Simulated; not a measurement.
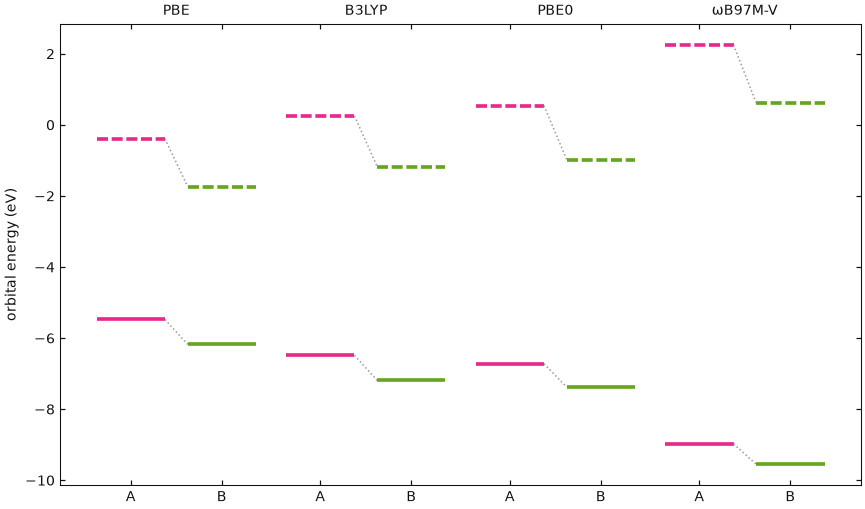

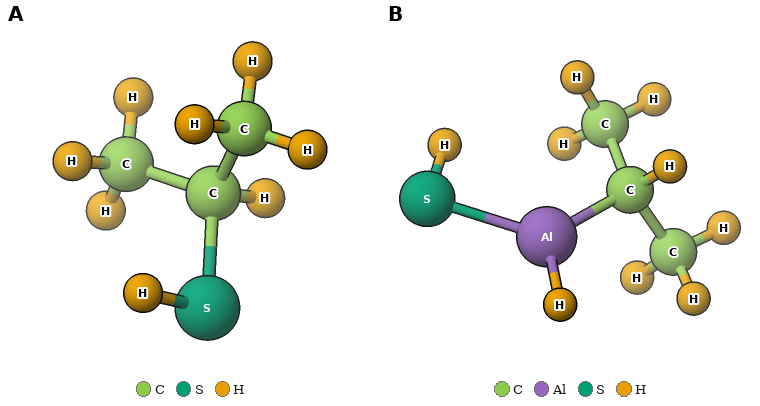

One change: A, C₃H₈S (SMILES CC(C)S), becomes B, C₃H₉AlS (SMILES C[CH](C)[AlH][SH]). SH on C is replaced by AlH₂S (bound through Al). HOMO (solid) and LUMO (dashed) computed in def2-TZVPP at PBE0-D4/def2-TZVP geometries, both minima by their frequencies, gas phase. Empty levels above zero depend strongly on the basis.

### What does the change do to HOMO and LUMO?

PBE: the HOMO falls by 0.70 eV, the LUMO falls by 1.35 eV, and the separation goes from 5.08 to 4.44 eV. B3LYP: the HOMO falls by 0.70 eV, the LUMO falls by 1.43 eV, and the separation goes from 6.74 to 6.01 eV. PBE0: the HOMO falls by 0.66 eV, the LUMO falls by 1.52 eV, and the separation goes from 7.26 to 6.40 eV. ωB97M-V: the HOMO falls by 0.57 eV, the LUMO falls by 1.63 eV, and the separation goes from 11.22 to 10.17 eV.

### Do the functionals agree on the effect?

They agree on the direction for both levels; the HOMO shift lies between −0.70 and −0.57 eV and the LUMO shift between −1.63 and −1.35 eV, while the separations themselves differ by up to 6.1 eV between functionals.

Note: one conformer of each flexible molecule.
